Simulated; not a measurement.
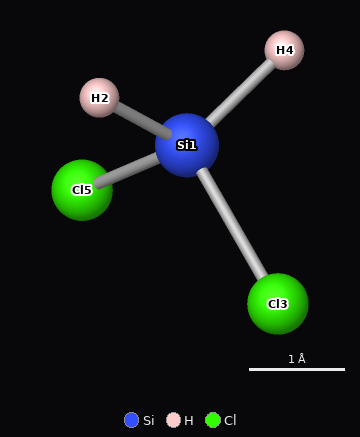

Figure 1. The starting structure (ball-and-stick view, seen at a tilt; atoms are numbered from 1 in the order of the input). Bond lengths as drawn: Cl–Si 2.05 Å and H–Si 1.48 Å.

# Run report: SiH₂Cl₂, molecular dynamics (part 1 of 3)

System: SiH₂Cl₂.
Method: RKS PBE0-D4/def2-SVP.

It belongs to a series of runs on one base structure; here: dynamics from the start. Figures and captions count atoms from 1; the log counts them from 0 in places.

### Input
```yaml
crystal:
  periodic: [false, false, false]
  atoms:
    - { symbol: Si, position_ang: [0.006082, -0.009799, -0.007738] }
    - { symbol: H, position_ang: [0.02666, -0.045894, 1.47445] }
    - { symbol: Cl, position_ang: [1.946081, 0.00369, -0.684973] }
    - { symbol: H, position_ang: [-0.685646, 1.188312, -0.541224] }
    - { symbol: Cl, position_ang: [-0.975477, -1.68301, -0.685315] }
basis:
  gaussian: { orbitals: def2-SVP }
hamiltonian:
  xc: pbe0
  dispersion: d4
md:
  timestep: 0.25
  n_steps: 100
  ensemble: nvt_nose_hoover
  temperature: 300.0
  initial_velocities: maxwell_boltzmann
  seed: 801469
  nose_hoover: { tau: 20.0, chain_length: 3 }
  temperature_schedule:
    - { n_steps: 25, end_temperature: 300.0 }
    - { n_steps: 75, end_temperature: 10.0 }
```

Run on 1 thread of Arm Neoverse V2, 24 GiB of memory available, shared host.

Launch command:
```bash
dft run input.yaml --threads 1 --pin off --max-ram 2048MiB --backend cpu --events-out ev --progress --plain --runs-dir out
```

### Log
```
Engine: dft, aarch64-unknown-linux-gnu
Functional definition: PBE0
  parameter a = 0.25
  parameter kappa = 0.804
  parameter beta = 0.06672455060314922
  exchange = (1 - a)*pbe_x(kappa = kappa, mu = beta*pi^2/3) + a*exact_x
  correlation = pbe_c(beta = beta)
629 factors; integrals over basis functions are off by at most 1.5e-4 eV
mean field evaluation 1: about -32935.7852 eV, gradient 1.1e1 eV
mean field evaluation 2: about -32935.8790 eV, gradient 8.6e0 eV
mean field evaluation 4: about -32936.0665 eV, gradient 2.1e-1 eV
mean field evaluation 8: about -32936.0672 eV, gradient 5.6e-3 eV
mean field -32936.06724221 eV, -1210.3781462828 hartree, gradient 2.4e-5 eV, S^2 0.000000; 0 other end points of the search recorded, 0 dependent functions left out
the calculation of the forces begins
reference -32936.06726131 eV, -1210.3781469848 hartree; 25, 25 occupied and 39, 39 virtual orbitals, 629 factors
md step     0: t =     0.00 fs  T =   300.0 K (target 300.0 K)  F+E_penalty+E_count = -32936.17012352 eV  E_kin = 0.116334 eV  conserved = -32936.05378952 eV  (21 SCF iters)
these checks for a lower state are left out or cut short: starts, cluster_reference, orbital_swaps, neighbouring_geometries, increment
629 factors; integrals over basis functions are off by at most 1.6e-4 eV
mean field evaluation 16: about -32936.0665 eV, gradient 2.1e-4 eV
mean field -32936.06645069 eV, -1210.3781171952 hartree, gradient 1.3e-5 eV, S^2 0.000000; 0 other end points of the search recorded, 0 dependent functions left out
the calculation of the forces begins
reference -32936.06646980 eV, -1210.3781178974 hartree; 25, 25 occupied and 39, 39 virtual orbitals, 629 factors
md step     1: t =     0.25 fs  T =   298.0 K (target 300.0 K)  F+E_penalty+E_count = -32936.16934526 eV  E_kin = 0.115564 eV  conserved = -32936.05378106 eV  (19 SCF iters)
[... from here on the SCF iterations and repeated set-up lines of each step are left out, up to the last step ...]
md step     2: t =     0.50 fs  T =   291.5 K (target 300.0 K)  F+E_penalty+E_count = -32936.16680752 eV  E_kin = 0.113039 eV  conserved = -32936.05376855 eV  (19 SCF iters)
md step     3: t =     0.75 fs  T =   280.9 K (target 300.0 K)  F+E_penalty+E_count = -32936.16268663 eV  E_kin = 0.108935 eV  conserved = -32936.05375351 eV  (20 SCF iters)
md step     4: t =     1.00 fs  T =   266.8 K (target 300.0 K)  F+E_penalty+E_count = -32936.15720863 eV  E_kin = 0.103478 eV  conserved = -32936.05373583 eV  (20 SCF iters)
md step     5: t =     1.25 fs  T =   250.0 K (target 300.0 K)  F+E_penalty+E_count = -32936.15063736 eV  E_kin = 0.096932 eV  conserved = -32936.05371696 eV  (20 SCF iters)
md step     6: t =     1.50 fs  T =   231.0 K (target 300.0 K)  F+E_penalty+E_count = -32936.14325779 eV  E_kin = 0.089583 eV  conserved = -32936.05369770 eV  (20 SCF iters)
md step     7: t =     1.75 fs  T =   210.7 K (target 300.0 K)  F+E_penalty+E_count = -32936.13536363 eV  E_kin = 0.081725 eV  conserved = -32936.05367852 eV  (19 SCF iters)
md step     8: t =     2.00 fs  T =   189.9 K (target 300.0 K)  F+E_penalty+E_count = -32936.12724702 eV  E_kin = 0.073648 eV  conserved = -32936.05366045 eV  (19 SCF iters)
md step     9: t =     2.25 fs  T =   169.3 K (target 300.0 K)  F+E_penalty+E_count = -32936.11918787 eV  E_kin = 0.065633 eV  conserved = -32936.05364375 eV  (17 SCF iters)
md step    10: t =     2.50 fs  T =   149.4 K (target 300.0 K)  F+E_penalty+E_count = -32936.11144752 eV  E_kin = 0.057941 eV  conserved = -32936.05362884 eV  (17 SCF iters)
md step    11: t =     2.75 fs  T =   131.0 K (target 300.0 K)  F+E_penalty+E_count = -32936.10426224 eV  E_kin = 0.050806 eV  conserved = -32936.05361574 eV  (17 SCF iters)
md step    12: t =     3.00 fs  T =   114.6 K (target 300.0 K)  F+E_penalty+E_count = -32936.09783944 eV  E_kin = 0.044436 eV  conserved = -32936.05360472 eV  (17 SCF iters)
md step    13: t =     3.25 fs  T =   100.6 K (target 300.0 K)  F+E_penalty+E_count = -32936.09235410 eV  E_kin = 0.039004 eV  conserved = -32936.05359591 eV  (17 SCF iters)
md step    14: t =     3.50 fs  T =    89.4 K (target 300.0 K)  F+E_penalty+E_count = -32936.08794668 eV  E_kin = 0.034650 eV  conserved = -32936.05358939 eV  (17 SCF iters)
md step    15: t =     3.75 fs  T =    81.2 K (target 300.0 K)  F+E_penalty+E_count = -32936.08472161 eV  E_kin = 0.031478 eV  conserved = -32936.05358521 eV  (17 SCF iters)
md step    16: t =     4.00 fs  T =    76.2 K (target 300.0 K)  F+E_penalty+E_count = -32936.08274635 eV  E_kin = 0.029558 eV  conserved = -32936.05358338 eV  (17 SCF iters)
md step    17: t =     4.25 fs  T =    74.6 K (target 300.0 K)  F+E_penalty+E_count = -32936.08205089 eV  E_kin = 0.028919 eV  conserved = -32936.05358394 eV  (17 SCF iters)
md step    18: t =     4.50 fs  T =    76.2 K (target 300.0 K)  F+E_penalty+E_count = -32936.08262749 eV  E_kin = 0.029557 eV  conserved = -32936.05358686 eV  (17 SCF iters)
md step    19: t =     4.75 fs  T =    81.1 K (target 300.0 K)  F+E_penalty+E_count = -32936.08443076 eV  E_kin = 0.031430 eV  conserved = -32936.05359213 eV  (17 SCF iters)
md step    20: t =     5.00 fs  T =    88.9 K (target 300.0 K)  F+E_penalty+E_count = -32936.08737802 eV  E_kin = 0.034458 eV  conserved = -32936.05359970 eV  (17 SCF iters)
md step    21: t =     5.25 fs  T =    99.4 K (target 300.0 K)  F+E_penalty+E_count = -32936.09135002 eV  E_kin = 0.038527 eV  conserved = -32936.05360953 eV  (17 SCF iters)
md step    22: t =     5.50 fs  T =   112.1 K (target 300.0 K)  F+E_penalty+E_count = -32936.09619207 eV  E_kin = 0.043485 eV  conserved = -32936.05362151 eV  (17 SCF iters)
md step    23: t =     5.75 fs  T =   126.7 K (target 300.0 K)  F+E_penalty+E_count = -32936.10171590 eV  E_kin = 0.049150 eV  conserved = -32936.05363540 eV  (22 SCF iters)
md step    24: t =     6.00 fs  T =   142.6 K (target 300.0 K)  F+E_penalty+E_count = -32936.10770257 eV  E_kin = 0.055305 eV  conserved = -32936.05365115 eV  (17 SCF iters)
md step    25: t =     6.25 fs  T =   159.1 K (target 300.0 K)  F+E_penalty+E_count = -32936.11390594 eV  E_kin = 0.061708 eV  conserved = -32936.05366829 eV  (19 SCF iters)
md step    26: t =     6.50 fs  T =   175.6 K (target 298.1 K)  F+E_penalty+E_count = -32936.12005830 eV  E_kin = 0.068093 eV  conserved = -32936.05368664 eV  (20 SCF iters)
md step    27: t =     6.75 fs  T =   191.3 K (target 294.2 K)  F+E_penalty+E_count = -32936.12587617 eV  E_kin = 0.074178 eV  conserved = -32936.05370526 eV  (20 SCF iters)
md step    28: t =     7.00 fs  T =   205.5 K (target 290.3 K)  F+E_penalty+E_count = -32936.13107026 eV  E_kin = 0.079671 eV  conserved = -32936.05372373 eV  (20 SCF iters)
md step    29: t =     7.25 fs  T =   217.4 K (target 286.5 K)  F+E_penalty+E_count = -32936.13535505 eV  E_kin = 0.084286 eV  conserved = -32936.05374126 eV  (20 SCF iters)
md step    30: t =     7.50 fs  T =   226.3 K (target 282.6 K)  F+E_penalty+E_count = -32936.13846094 eV  E_kin = 0.087750 eV  conserved = -32936.05375645 eV  (20 SCF iters)
md step    31: t =     7.75 fs  T =   231.6 K (target 278.7 K)  F+E_penalty+E_count = -32936.14015051 eV  E_kin = 0.089818 eV  conserved = -32936.05376937 eV  (20 SCF iters)
md step    32: t =     8.00 fs  T =   232.8 K (target 274.9 K)  F+E_penalty+E_count = -32936.14023082 eV  E_kin = 0.090294 eV  conserved = -32936.05377847 eV  (20 SCF iters)
md step    33: t =     8.25 fs  T =   229.6 K (target 271.0 K)  F+E_penalty+E_count = -32936.13857125 eV  E_kin = 0.089038 eV  conserved = -32936.05378276 eV  (20 SCF iters)
md step    34: t =     8.50 fs  T =   221.8 K (target 267.1 K)  F+E_penalty+E_count = -32936.13511819 eV  E_kin = 0.085991 eV  conserved = -32936.05378132 eV  (20 SCF iters)
md step    35: t =     8.75 fs  T =   209.4 K (target 263.3 K)  F+E_penalty+E_count = -32936.12990859 eV  E_kin = 0.081182 eV  conserved = -32936.05377362 eV  (20 SCF iters)
md step    36: t =     9.00 fs  T =   192.7 K (target 259.4 K)  F+E_penalty+E_count = -32936.12307914 eV  E_kin = 0.074740 eV  conserved = -32936.05375930 eV  (20 SCF iters)
md step    37: t =     9.25 fs  T =   172.5 K (target 255.5 K)  F+E_penalty+E_count = -32936.11487076 eV  E_kin = 0.066899 eV  conserved = -32936.05373848 eV  (20 SCF iters)
md step    38: t =     9.50 fs  T =   149.6 K (target 251.7 K)  F+E_penalty+E_count = -32936.10562576 eV  E_kin = 0.057994 eV  conserved = -32936.05371187 eV  (20 SCF iters)
md step    39: t =     9.75 fs  T =   124.9 K (target 247.8 K)  F+E_penalty+E_count = -32936.09577664 eV  E_kin = 0.048451 eV  conserved = -32936.05368069 eV  (20 SCF iters)
md step    40: t =    10.00 fs  T =   100.0 K (target 243.9 K)  F+E_penalty+E_count = -32936.08582619 eV  E_kin = 0.038768 eV  conserved = -32936.05364677 eV  (20 SCF iters)
md step    41: t =    10.25 fs  T =    76.0 K (target 240.1 K)  F+E_penalty+E_count = -32936.07631892 eV  E_kin = 0.029485 eV  conserved = -32936.05361239 eV  (19 SCF iters)
md step    42: t =    10.50 fs  T =    54.5 K (target 236.2 K)  F+E_penalty+E_count = -32936.06780551 eV  E_kin = 0.021151 eV  conserved = -32936.05358011 eV  (17 SCF iters)
md step    43: t =    10.75 fs  T =    36.8 K (target 232.3 K)  F+E_penalty+E_count = -32936.06080306 eV  E_kin = 0.014284 eV  conserved = -32936.05355255 eV  (17 SCF iters)
md step    44: t =    11.00 fs  T =    24.1 K (target 228.5 K)  F+E_penalty+E_count = -32936.05575449 eV  E_kin = 0.009331 eV  conserved = -32936.05353203 eV  (17 SCF iters)
md step    45: t =    11.25 fs  T =    17.1 K (target 224.6 K)  F+E_penalty+E_count = -32936.05299164 eV  E_kin = 0.006633 eV  conserved = -32936.05352041 eV  (16 SCF iters)
md step    46: t =    11.50 fs  T =    16.5 K (target 220.7 K)  F+E_penalty+E_count = -32936.05270619 eV  E_kin = 0.006395 eV  conserved = -32936.05351884 eV  (16 SCF iters)
md step    47: t =    11.75 fs  T =    22.4 K (target 216.9 K)  F+E_penalty+E_count = -32936.05493174 eV  E_kin = 0.008668 eV  conserved = -32936.05352749 eV  (22 SCF iters)
md step    48: t =    12.00 fs  T =    34.4 K (target 213.0 K)  F+E_penalty+E_count = -32936.05953962 eV  E_kin = 0.013343 eV  conserved = -32936.05354568 eV  (17 SCF iters)
md step    49: t =    12.25 fs  T =    52.0 K (target 209.1 K)  F+E_penalty+E_count = -32936.06624872 eV  E_kin = 0.020160 eV  conserved = -32936.05357179 eV  (17 SCF iters)
md step    50: t =    12.50 fs  T =    74.1 K (target 205.3 K)  F+E_penalty+E_count = -32936.07464846 eV  E_kin = 0.028731 eV  conserved = -32936.05360362 eV  (17 SCF iters)
md step    51: t =    12.75 fs  T =    99.5 K (target 201.4 K)  F+E_penalty+E_count = -32936.08423190 eV  E_kin = 0.038568 eV  conserved = -32936.05363858 eV  (17 SCF iters)
md step    52: t =    13.00 fs  T =   126.7 K (target 197.5 K)  F+E_penalty+E_count = -32936.09443527 eV  E_kin = 0.049121 eV  conserved = -32936.05367391 eV  (19 SCF iters)
md step    53: t =    13.25 fs  T =   154.3 K (target 193.7 K)  F+E_penalty+E_count = -32936.10467956 eV  E_kin = 0.059820 eV  conserved = -32936.05370704 eV  (20 SCF iters)
md step    54: t =    13.50 fs  T =   180.8 K (target 189.8 K)  F+E_penalty+E_count = -32936.11441007 eV  E_kin = 0.070110 eV  conserved = -32936.05373590 eV  (20 SCF iters)
md step    55: t =    13.75 fs  T =   205.0 K (target 185.9 K)  F+E_penalty+E_count = -32936.12313051 eV  E_kin = 0.079491 eV  conserved = -32936.05375891 eV  (20 SCF iters)
md step    56: t =    14.00 fs  T =   225.7 K (target 182.1 K)  F+E_penalty+E_count = -32936.13042917 eV  E_kin = 0.087540 eV  conserved = -32936.05377509 eV  (20 SCF iters)
md step    57: t =    14.25 fs  T =   242.2 K (target 178.2 K)  F+E_penalty+E_count = -32936.13599618 eV  E_kin = 0.093928 eV  conserved = -32936.05378406 eV  (19 SCF iters)
md step    58: t =    14.50 fs  T =   253.8 K (target 174.3 K)  F+E_penalty+E_count = -32936.13963182 eV  E_kin = 0.098437 eV  conserved = -32936.05378604 eV  (19 SCF iters)
md step    59: t =    14.75 fs  T =   260.3 K (target 170.5 K)  F+E_penalty+E_count = -32936.14124626 eV  E_kin = 0.100955 eV  conserved = -32936.05378147 eV  (19 SCF iters)
md step    60: t =    15.00 fs  T =   261.7 K (target 166.6 K)  F+E_penalty+E_count = -32936.14085325 eV  E_kin = 0.101474 eV  conserved = -32936.05377128 eV  (19 SCF iters)
md step    61: t =    15.25 fs  T =   258.1 K (target 162.7 K)  F+E_penalty+E_count = -32936.13855803 eV  E_kin = 0.100079 eV  conserved = -32936.05375654 eV  (19 SCF iters)
md step    62: t =    15.50 fs  T =   250.0 K (target 158.9 K)  F+E_penalty+E_count = -32936.13454297 eV  E_kin = 0.096935 eV  conserved = -32936.05373889 eV  (20 SCF iters)
md step    63: t =    15.75 fs  T =   237.9 K (target 155.0 K)  F+E_penalty+E_count = -32936.12904893 eV  E_kin = 0.092269 eV  conserved = -32936.05371839 eV  (20 SCF iters)
md step    64: t =    16.00 fs  T =   222.7 K (target 151.1 K)  F+E_penalty+E_count = -32936.12236157 eV  E_kin = 0.086356 eV  conserved = -32936.05369659 eV  (20 SCF iters)
md step    65: t =    16.25 fs  T =   205.0 K (target 147.3 K)  F+E_penalty+E_count = -32936.11479291 eV  E_kin = 0.079501 eV  conserved = -32936.05367416 eV  (20 SCF iters)
md step    66: t =    16.50 fs  T =   185.7 K (target 143.4 K)  F+E_penalty+E_count = -32936.10666834 eV  E_kin = 0.072024 eV  conserved = -32936.05365237 eV  (20 SCF iters)
md step    67: t =    16.75 fs  T =   165.7 K (target 139.5 K)  F+E_penalty+E_count = -32936.09831247 eV  E_kin = 0.064250 eV  conserved = -32936.05363160 eV  (19 SCF iters)
md step    68: t =    17.00 fs  T =   145.7 K (target 135.7 K)  F+E_penalty+E_count = -32936.09003977 eV  E_kin = 0.056492 eV  conserved = -32936.05361247 eV  (17 SCF iters)
md step    69: t =    17.25 fs  T =   126.5 K (target 131.8 K)  F+E_penalty+E_count = -32936.08214543 eV  E_kin = 0.049051 eV  conserved = -32936.05359520 eV  (17 SCF iters)
md step    70: t =    17.50 fs  T =   108.8 K (target 127.9 K)  F+E_penalty+E_count = -32936.07489911 eV  E_kin = 0.042199 eV  conserved = -32936.05358007 eV  (17 SCF iters)
md step    71: t =    17.75 fs  T =    93.3 K (target 124.1 K)  F+E_penalty+E_count = -32936.06853966 eV  E_kin = 0.036183 eV  conserved = -32936.05356729 eV  (23 SCF iters)
md step    72: t =    18.00 fs  T =    80.5 K (target 120.2 K)  F+E_penalty+E_count = -32936.06327138 eV  E_kin = 0.031214 eV  conserved = -32936.05355696 eV  (17 SCF iters)
md step    73: t =    18.25 fs  T =    70.8 K (target 116.3 K)  F+E_penalty+E_count = -32936.05926151 eV  E_kin = 0.027468 eV  conserved = -32936.05354919 eV  (17 SCF iters)
md step    74: t =    18.50 fs  T =    64.7 K (target 112.5 K)  F+E_penalty+E_count = -32936.05663819 eV  E_kin = 0.025084 eV  conserved = -32936.05354402 eV  (17 SCF iters)
md step    75: t =    18.75 fs  T =    62.3 K (target 108.6 K)  F+E_penalty+E_count = -32936.05548916 eV  E_kin = 0.024162 eV  conserved = -32936.05354150 eV  (17 SCF iters)
md step    76: t =    19.00 fs  T =    63.9 K (target 104.7 K)  F+E_penalty+E_count = -32936.05586071 eV  E_kin = 0.024761 eV  conserved = -32936.05354165 eV  (17 SCF iters)
md step    77: t =    19.25 fs  T =    69.4 K (target 100.9 K)  F+E_penalty+E_count = -32936.05775682 eV  E_kin = 0.026900 eV  conserved = -32936.05354449 eV  (17 SCF iters)
md step    78: t =    19.50 fs  T =    78.8 K (target 97.0 K)  F+E_penalty+E_count = -32936.06113846 eV  E_kin = 0.030554 eV  conserved = -32936.05355003 eV  (17 SCF iters)
md step    79: t =    19.75 fs  T =    91.9 K (target 93.1 K)  F+E_penalty+E_count = -32936.06592305 eV  E_kin = 0.035655 eV  conserved = -32936.05355830 eV  (17 SCF iters)
md step    80: t =    20.00 fs  T =   108.5 K (target 89.3 K)  F+E_penalty+E_count = -32936.07198406 eV  E_kin = 0.042089 eV  conserved = -32936.05356927 eV  (17 SCF iters)
md step    81: t =    20.25 fs  T =   128.2 K (target 85.4 K)  F+E_penalty+E_count = -32936.07915106 eV  E_kin = 0.049696 eV  conserved = -32936.05358290 eV  (17 SCF iters)
md step    82: t =    20.50 fs  T =   150.3 K (target 81.5 K)  F+E_penalty+E_count = -32936.08721037 eV  E_kin = 0.058267 eV  conserved = -32936.05359909 eV  (17 SCF iters)
md step    83: t =    20.75 fs  T =   174.2 K (target 77.7 K)  F+E_penalty+E_count = -32936.09590668 eV  E_kin = 0.067547 eV  conserved = -32936.05361761 eV  (19 SCF iters)
md step    84: t =    21.00 fs  T =   199.2 K (target 73.8 K)  F+E_penalty+E_count = -32936.10494590 eV  E_kin = 0.077235 eV  conserved = -32936.05363807 eV  (20 SCF iters)
md step    85: t =    21.25 fs  T =   224.3 K (target 69.9 K)  F+E_penalty+E_count = -32936.11400031 eV  E_kin = 0.086987 eV  conserved = -32936.05366028 eV  (20 SCF iters)
md step    86: t =    21.50 fs  T =   248.7 K (target 66.1 K)  F+E_penalty+E_count = -32936.12271547 eV  E_kin = 0.096422 eV  conserved = -32936.05368383 eV  (20 SCF iters)
md step    87: t =    21.75 fs  T =   271.1 K (target 62.2 K)  F+E_penalty+E_count = -32936.13071952 eV  E_kin = 0.105136 eV  conserved = -32936.05370752 eV  (20 SCF iters)
md step    88: t =    22.00 fs  T =   290.7 K (target 58.3 K)  F+E_penalty+E_count = -32936.13763757 eV  E_kin = 0.112710 eV  conserved = -32936.05373063 eV  (20 SCF iters)
md step    89: t =    22.25 fs  T =   306.2 K (target 54.5 K)  F+E_penalty+E_count = -32936.14310737 eV  E_kin = 0.118736 eV  conserved = -32936.05375206 eV  (19 SCF iters)
md step    90: t =    22.50 fs  T =   316.8 K (target 50.6 K)  F+E_penalty+E_count = -32936.14679850 eV  E_kin = 0.122834 eV  conserved = -32936.05376990 eV  (19 SCF iters)
md step    91: t =    22.75 fs  T =   321.5 K (target 46.7 K)  F+E_penalty+E_count = -32936.14843746 eV  E_kin = 0.124685 eV  conserved = -32936.05378399 eV  (20 SCF iters)
md step    92: t =    23.00 fs  T =   319.9 K (target 42.9 K)  F+E_penalty+E_count = -32936.14782790 eV  E_kin = 0.124055 eV  conserved = -32936.05379231 eV  (20 SCF iters)
md step    93: t =    23.25 fs  T =   311.6 K (target 39.0 K)  F+E_penalty+E_count = -32936.14487653 eV  E_kin = 0.120830 eV  conserved = -32936.05379350 eV  (20 SCF iters)
md step    94: t =    23.50 fs  T =   296.7 K (target 35.1 K)  F+E_penalty+E_count = -32936.13961378 eV  E_kin = 0.115036 eV  conserved = -32936.05378670 eV  (20 SCF iters)
md step    95: t =    23.75 fs  T =   275.6 K (target 31.3 K)  F+E_penalty+E_count = -32936.13220872 eV  E_kin = 0.106859 eV  conserved = -32936.05377129 eV  (19 SCF iters)
md step    96: t =    24.00 fs  T =   249.2 K (target 27.4 K)  F+E_penalty+E_count = -32936.12297576 eV  E_kin = 0.096654 eV  conserved = -32936.05374737 eV  (23 SCF iters)
md step    97: t =    24.25 fs  T =   219.0 K (target 23.5 K)  F+E_penalty+E_count = -32936.11236948 eV  E_kin = 0.084931 eV  conserved = -32936.05371582 eV  (20 SCF iters)
md step    98: t =    24.50 fs  T =   186.5 K (target 19.7 K)  F+E_penalty+E_count = -32936.10096586 eV  E_kin = 0.072335 eV  conserved = -32936.05367833 eV  (20 SCF iters)
md step    99: t =    24.75 fs  T =   153.7 K (target 15.8 K)  F+E_penalty+E_count = -32936.08942953 eV  E_kin = 0.059600 eV  conserved = -32936.05363743 eV  (20 SCF iters)
these checks for a lower state are left out or cut short: starts, cluster_reference, orbital_swaps, neighbouring_geometries, increment
629 factors; integrals over basis functions are off by at most 1.1e-4 eV
mean field -32935.97567575 eV, -1210.3747812778 hartree, gradient 9.0e-6 eV, S^2 0.000000; 0 other end points of the search recorded, 0 dependent functions left out
the calculation of the forces begins
reference -32935.97569480 eV, -1210.3747819776 hartree; 25, 25 occupied and 39, 39 virtual orbitals, 629 factors
629 factors; integrals over basis functions are off by at most 1.1e-4 eV
mean field -32935.97567575 eV, -1210.3747812778 hartree, gradient 9.0e-6 eV, S^2 0.000000; 1 other end points of the search recorded, 0 dependent functions left out
the calculation of the forces begins
reference -32935.97569480 eV, -1210.3747819776 hartree; 25, 25 occupied and 39, 39 virtual orbitals, 629 factors
md step   100: t =    25.00 fs  T =   122.5 K (target 11.9 K)  F+E_penalty+E_count = -32936.07846840 eV  E_kin = 0.047495 eV  conserved = -32936.05359621 eV  (23 SCF iters)
```

The PBE0-D4/def2-SVP dynamics run behind this (5 atoms in its input) needed 2.5 min of wall time on one thread of Arm Neoverse V2. The machine was shared, and the program was a development build.
